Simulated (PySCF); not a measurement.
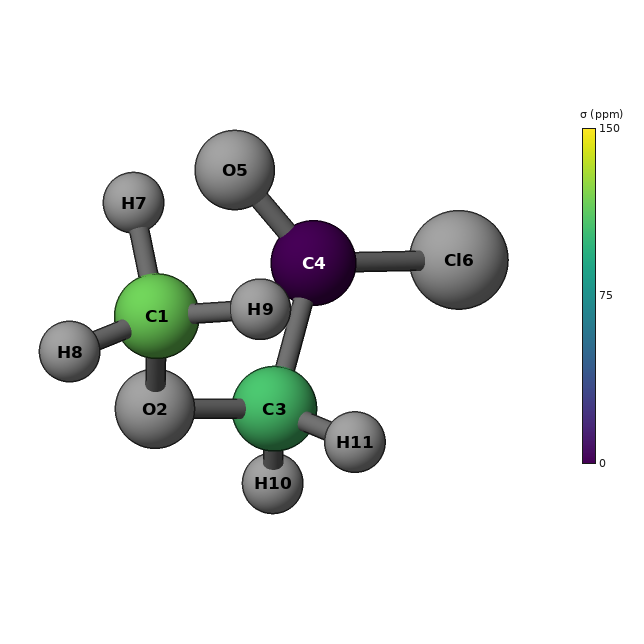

Atoms are coloured by their isotropic NMR shieldings (C only, the others grey). Geometry: a distorted geometry made from a computed GFN2-xTB structure, not a minimum. Properties computed with GIAO PBE0/pcSseg-1 NMR shielding, non-relativistic, gas phase (PySCF 2.14.0).

Give the isotropic NMR shieldings of the C atoms atom by atom.

| atom | σ (ppm) |
| --- | --- |
| C1 | 116.8 |
| C3 | 107.0 |
| C4 | 0.2 |

Cost: the PBE0/pcSseg-1 NMR shielding run behind this (11 atoms in its input) took 32 s on one thread (processor not recorded).
